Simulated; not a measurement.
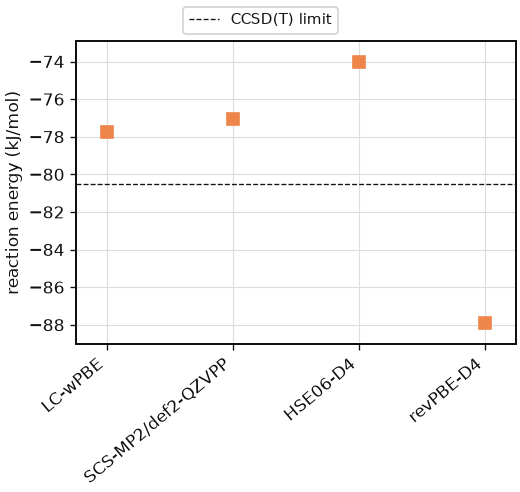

Electronic reaction energy of SiNH₃F₂ (N[SiH](F)F) + F ([F]) [doublet] → SiNH₂F₂ ([NH][SiH](F)F) [doublet] + HF (F) (SMILES in brackets) at several levels (functionals in def2-TZVPP unless a basis is named), isolated molecules at PBE0-D4 triple-zeta geometries, minima by their frequencies, no zero-point or thermal terms. The line is frozen-core CCSD(T) at the basis limit (MP2 extrapolated from triple and quadruple zeta, plus CCSD(T) less MP2 in a smaller set). No dispersion term is added to LC-wPBE. The distance of SCS-MP2/def2-QZVPP to the limit includes basis error. The limit lies 7.3 kJ/mol from CCSD(T)/def2-TZVPP, so the line itself is uncertain by a part of that.

**What range do the values span, the line included?**

From −87.9 kJ/mol (revPBE-D4) to −74.0 kJ/mol (HSE06-D4).

**Give the values.**

```tsv
level	kJ/mol	less CCSD(T) limit
LC-wPBE	−77.7	2.8
SCS-MP2/def2-QZVPP	−77.1	3.4
HSE06-D4	−74.0	6.5
revPBE-D4	−87.9	−7.4
CCSD(T) limit	−80.5	0.0
```
